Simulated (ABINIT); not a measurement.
Positron calculation, with input and output: NbSi (part 1 of 2)

NbSi (2 atoms in the cell), computed with Kohn-Sham DFT of a periodic cell, LDA, JTH PAW LDA v2.0, no spin polarisation (ABINIT 10.8.3).

The structure was built on a prototype by a generator; it need not be a known phase.

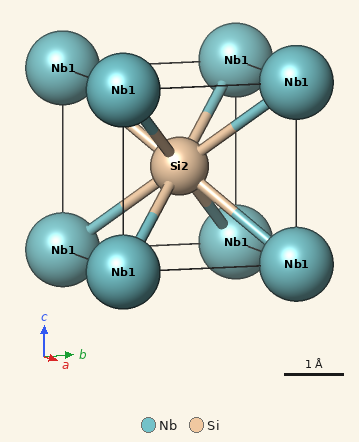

*The input geometry (ball-and-stick view of the cell of the calculation, seen slightly off an axis; atoms are numbered from 1 in the order of the input). An atom can appear more than once, as a periodic image.*

Near neighbours in the periodic cell (some may lie outside the picture): Nb has 8 Si at 2.73 Å; Si has 8 Nb at 2.73 Å.

## Results in brief

- outcome: converged
- space group (tolerance 0.01 Å): Pm-3m (221)
- electrons treated: 17
- free energy: −1680.6601 eV
- positron lifetime (one of the program's estimates): 128.9 ps
- Fermi energy: 12.236 eV
- gap on the k-point mesh: none (metallic)
- pressure: −8.03 GPa
- largest force (length of the vector): under 0.001 eV/Å
- hardware: 1 thread of Arm Neoverse V1, 24 GiB of memory available, shared host
- wall time: 11 s
- peak memory: 0.07 GiB

## Notes

Points of doubt noted for this run: PAW basis incomplete for positron. The cell is under a tension of 8.0 GPa at this level, so it is not at its equilibrium volume.

## The input
```
# Datasets
ndtset 2

# Pseudopotentials
pp_dirpath "./"
pseudos "Nb.LDA_PW-JTH.xml, Si.LDA_PW-JTH.xml"

# Structure
structure "poscar:POSCAR"
natom 2

# Plane-wave basis
ecut 16.0
pawecutdg 32.0

# Exchange and correlation
ixc 7

# SCF cycle
nstep 80

# Output
iomode 3
prteig 0
prtebands 0
prtwf 0

# Dataset 1: electrons
kptopt1 1
ngkpt1 6 6 6
nshiftk1 1
shiftk1 0.0 0.0 0.0
nband1 13
occopt1 3
tsmear1 0.00183747
tolvrs1 1.0e-10
prtden1 1

# Dataset 2: positron in the electrons' density
positron2 1
ixcpositron2 3
getden2 1
kptopt2 0
nkpt2 1
kpt2 0.0 0.0 0.0
nband2 1
occopt2 2
occ2 1.0
posocc2 1.0
toldfe2 1.0e-7
nline2 10
nnsclo2 2
optforces2 0
optstress2 0
prtden2 0
```

## File POSCAR
```
NbSi
1.0
    3.1564400000      0.0000000000      0.0000000000
    0.0000000000      3.1564400000      0.0000000000
    0.0000000000      0.0000000000      3.1564400000
Nb Si
1 1
Direct
    0.0000000000      0.0000000000      0.0000000000  Nb
    0.5000000000      0.5000000000      0.5000000000  Si
```

Launch command:
```bash
abinit run.abi > log 2>&1
```

## What the program printed
```
.Version 10.8.3 of ABINIT
 DATASET    1 : space group Pm -3 m (#221); Bravais cP (primitive cubic)
================================================================================
 Values of the parameters that define the memory need for DATASET  1.
     intxc =       0    ionmov =       0      iscf =      17    lmnmax =      18
     lnmax =       6     mgfft =      24  mpssoang =       3    mqgrid =    3001
     natom =       2  nloc_mem =       2    nspden =       1   nspinor =       1
    nsppol =       1      nsym =      48    n1xccc =       1    ntypat =       2
    occopt =       3   xclevel =       1
       mpw =         669          nfft =       13824          nkpt =          20
 PAW method is used; the additional fine FFT grid is defined by:
   mgfftf=        32    nfftf =     32768
================================================================================
================================================================================

 DATASET    2 : space group Pm -3 m (#221); Bravais cP (primitive cubic)
================================================================================
 Values of the parameters that define the memory need for DATASET  2.
     intxc =       0    ionmov =       0      iscf =      17    lmnmax =      18
     lnmax =       6     mgfft =      24  mpssoang =       3    mqgrid =    3001
     natom =       2  nloc_mem =       2    nspden =       1   nspinor =       1
    nsppol =       1      nsym =      48    n1xccc =       1    ntypat =       2
    occopt =       2   xclevel =       1
       mpw =         310          nfft =       13824          nkpt =           1
 PAW method is used; the additional fine FFT grid is defined by:
   mgfftf=        32    nfftf =     32768
================================================================================
================================================================================

--------------------------------------------------------------------------------
------------- Echo of variables that govern the present computation ------------
--------------------------------------------------------------------------------
 -outvars: echo values of preprocessed input variables --------
            acell      1.0000000000E+00  1.0000000000E+00  1.0000000000E+00 Bohr
              amu      9.29063800E+01  2.80855000E+01
             ecut      1.60000000E+01 Hartree
           getden1          0
           getden2          1
              ixc           7
      ixcpositron1          1
      ixcpositron2          3
           jdtset        1    2
           kptopt1          1
           kptopt2          0
         kptrlatt        6    0    0      0    6    0      0    0    6
          kptrlen1     3.57888428E+01
          kptrlen2     3.00000000E+01
            natom           2
            nband1         13
            nband2          1
           ndtset           2
            ngfft          24      24      24
          ngfftdg          32      32      32
             nkpt1         20
             nkpt2          1
            nline1          4
            nline2         10
           nnsclo1          0
           nnsclo2          2
            nstep          80
             nsym          48
           ntypat           2
           occopt1          3
           occopt2          2
        optforces1          2
        optforces2          0
        optstress1          1
        optstress2          0
        pawecutdg      3.20000000E+01 Hartree
         positron1          0
         positron2          1
           prtden1          1
           prtden2          0
        prtebands           0
           prteig           0
            prtwf           0
            rprim      5.9648071329E+00  0.0000000000E+00  0.0000000000E+00
                       0.0000000000E+00  5.9648071329E+00  0.0000000000E+00
                       0.0000000000E+00  0.0000000000E+00  5.9648071329E+00
           shiftk1     0.00000000E+00  0.00000000E+00  0.00000000E+00
           shiftk2     5.00000000E-01  5.00000000E-01  5.00000000E-01
          spgroup         221
           toldfe1     0.00000000E+00 Hartree
           toldfe2     1.00000000E-07 Hartree
           tolvrs1     1.00000000E-10
           tolvrs2     0.00000000E+00
           tsmear1     1.83747000E-03 Hartree
           tsmear2     1.00000000E-02 Hartree
            typat      1  2
           useylm           1
           xangst      0.0000000000E+00  0.0000000000E+00  0.0000000000E+00
                       1.5782200000E+00  1.5782200000E+00  1.5782200000E+00
            xcart      0.0000000000E+00  0.0000000000E+00  0.0000000000E+00
                       2.9824035664E+00  2.9824035664E+00  2.9824035664E+00
             xred      0.0000000000E+00  0.0000000000E+00  0.0000000000E+00
                       5.0000000000E-01  5.0000000000E-01  5.0000000000E-01
            znucl       41.00000   14.00000

================================================================================

 chkinp: Checking input parameters for consistency, jdtset=   1.

 chkinp: Checking input parameters for consistency, jdtset=   2.

================================================================================
== DATASET  1 ==================================================================

--- !DatasetInfo
iteration_state: {dtset: 1, }
dimensions: {natom: 2, nkpt: 20, mband: 13, nsppol: 1, nspinor: 1, nspden: 1, mpw: 669, }
cutoff_energies: {ecut:  16.0, pawecutdg:  32.0, }
electrons: {nelect:   1.70000000E+01, charge:   0.00000000E+00, occopt:   3.00000000E+00, tsmear:   1.83747000E-03, }
meta: {optdriver: 0, ionmov: 0, optcell: 0, iscf: 17, paral_kgb: 0, }
...

 Exchange-correlation functional for the present dataset will be:
  LDA: Perdew-Wang 92 LSD fit to Ceperley-Alder data - ixc=7
  J.P.Perdew and Y.Wang, PRB 45, 13244 (1992)

 Real(R)+Recip(G) space primitive vectors, cartesian coordinates (Bohr,Bohr^-1):
 R(1)=  5.9648071  0.0000000  0.0000000  G(1)=  0.1676500  0.0000000  0.0000000
 R(2)=  0.0000000  5.9648071  0.0000000  G(2)=  0.0000000  0.1676500  0.0000000
 R(3)=  0.0000000  0.0000000  5.9648071  G(3)=  0.0000000  0.0000000  0.1676500
 Unit cell volume ucvol=  2.1222142E+02 bohr^3
 Angles (23,13,12)=  9.00000000E+01  9.00000000E+01  9.00000000E+01 degrees

 Coarse grid specifications (used for wave-functions):

 getcut: wavevector=  0.0000  0.0000  0.0000  ngfft=  24  24  24
         ecut(hartree)=     16.000   => boxcut(ratio)=   2.23455

 getcut : COMMENT -
  Note that boxcut > 2.2 ; recall that boxcut=Gcut(box)/Gcut(sphere) = 2
  is sufficient for exact treatment of convolution.
  Such a large boxcut is a waste : you could raise ecut
  e.g. ecut=   19.972822 Hartrees makes boxcut=2

 Fine grid specifications (used for densities):

 getcut: wavevector=  0.0000  0.0000  0.0000  ngfft=  32  32  32
         ecut(hartree)=     32.000   => boxcut(ratio)=   2.10675

--- Pseudopotential description ------------------------------------------------
- pspini: atom type   1  psp file is ./Nb.LDA_PW-JTH.xml
 Pseudopotential format is: paw10
 basis_size (lnmax)=  6 (lmn_size= 18), orbitals=   0   0   1   1   2   2
 Spheres core radius: rc_sph= 2.22094190
 Shapefunction is BESSEL type: shapef(r,l)=aa(1,l)*jl(q(1,l)*r)+aa(2,l)*jl(q(2,l)*r)
 Radius for shape functions =  1.90969629
 Compensation charge density is not taken into account in XC energy/potential

- pspini: atom type   2  psp file is ./Si.LDA_PW-JTH.xml
 Pseudopotential format is: paw10
 basis_size (lnmax)=  4 (lmn_size=  8), orbitals=   0   0   1   1
 Spheres core radius: rc_sph= 1.90944987
 Shapefunction is BESSEL type: shapef(r,l)=aa(1,l)*jl(q(1,l)*r)+aa(2,l)*jl(q(2,l)*r)
 Radius for shape functions =  1.60149249
 Compensation charge density is not taken into account in XC energy/potential

   3.29472860E+02                                ecore*ucvol(ha*bohr**3)
--------------------------------------------------------------------------------

================================================================================

--- !BeginCycle
iteration_state: {dtset: 1, }
solver: {iscf: 17, nstep: 80, nline: 4, wfoptalg: 10, }
tolerances: {tolvrs: 1.00E-10, }
...

     iter   Etot(hartree)      deltaE(h)  residm     nres2
 ETOT  1  -61.657822759683    -6.166E+01 4.554E-01 5.058E+00
 ETOT  2  -61.762249910043    -1.044E-01 6.954E-02 6.646E-01
 ETOT  3  -61.763017320916    -7.674E-04 6.214E-03 1.323E-01
 ETOT  4  -61.763084483211    -6.716E-05 2.843E-03 3.621E-04
 ETOT  5  -61.763110361183    -2.588E-05 8.447E-04 8.871E-05
 ETOT  6  -61.763115893672    -5.532E-06 3.645E-04 6.348E-06
 ETOT  7  -61.763117600233    -1.707E-06 7.822E-04 3.672E-07
 ETOT  8  -61.763118158300    -5.581E-07 5.884E-04 1.052E-07
 ETOT  9  -61.763118355013    -1.967E-07 6.745E-04 6.272E-08
 ETOT 10  -61.763118427850    -7.284E-08 3.427E-04 4.902E-08
 ETOT 11  -61.763118456002    -2.815E-08 2.931E-04 4.282E-09
 ETOT 12  -61.763118467113    -1.111E-08 1.218E-04 9.323E-10
 ETOT 13  -61.763118471560    -4.447E-09 9.822E-05 3.503E-09
 ETOT 14  -61.763118473373    -1.813E-09 5.799E-05 6.061E-09
 ETOT 15  -61.763118474093    -7.200E-10 6.991E-05 2.105E-09
 ETOT 16  -61.763118474398    -3.047E-10 3.869E-05 2.761E-09
 ETOT 17  -61.763118474514    -1.161E-10 4.490E-05 1.512E-09
 ETOT 18  -61.763118474596    -8.176E-11 2.380E-05 2.243E-08
 ETOT 19  -61.763118474609    -1.296E-11 2.696E-05 1.751E-08
 ETOT 20  -61.763118474627    -1.898E-11 1.391E-05 2.315E-08
 ETOT 21  -61.763118474599     2.809E-11 1.555E-05 8.734E-10
 ETOT 22  -61.763118474602    -2.935E-12 7.890E-06 1.140E-09
 ETOT 23  -61.763118474601     1.265E-12 8.753E-06 1.152E-10
 ETOT 24  -61.763118474601     4.974E-14 4.400E-06 3.116E-13

 At SCF step   24       nres2   =  3.12E-13 < tolvrs=  1.00E-10 =>converged.

 Cartesian components of stress tensor (hartree/bohr^3)
  sigma(1 1)=  2.72952019E-04  sigma(3 2)=  0.00000000E+00
  sigma(2 2)=  2.72952019E-04  sigma(3 1)=  0.00000000E+00
  sigma(3 3)=  2.72952019E-04  sigma(2 1)=  0.00000000E+00

--- !ResultsGS
iteration_state: {dtset: 1, }
comment   : Summary of ground state results
lattice_vectors:
- [  5.9648071,   0.0000000,   0.0000000, ]
- [  0.0000000,   5.9648071,   0.0000000, ]
- [  0.0000000,   0.0000000,   5.9648071, ]
lattice_lengths: [   5.96481,    5.96481,    5.96481, ]
lattice_angles: [ 90.000,  90.000,  90.000, ] # degrees, (23, 13, 12)
lattice_volume:   2.1222142E+02
convergence: {deltae:  4.974E-14, res2:  3.116E-13, residm:  4.400E-06, diffor: null, }
etotal    :  -6.17631185E+01
entropy   :   0.00000000E+00
fermie    :   4.49661915E-01
cartesian_stress_tensor: # hartree/bohr^3
- [  2.72952019E-04,   0.00000000E+00,   0.00000000E+00, ]
- [  0.00000000E+00,   2.72952019E-04,   0.00000000E+00, ]
- [  0.00000000E+00,   0.00000000E+00,   2.72952019E-04, ]
pressure_GPa:  -8.0305E+00
xred      :
- [  0.0000E+00,   0.0000E+00,   0.0000E+00, Nb]
- [  5.0000E-01,   5.0000E-01,   5.0000E-01, Si]
cartesian_forces: # hartree/bohr
- [ -0.00000000E+00,  -0.00000000E+00,  -0.00000000E+00, ]
- [ -0.00000000E+00,  -0.00000000E+00,  -0.00000000E+00, ]
force_length_stats: {min:   0.00000000E+00, max:   0.00000000E+00, mean:   0.00000000E+00, }
...

 Integrated electronic density in atomic spheres:
 ------------------------------------------------
 Atom  Sphere_radius  Integrated_density
    1        2.22094         10.18586730
    2        1.90945          1.53713325

================================================================================

 ----iterations are completed or convergence reached----
```
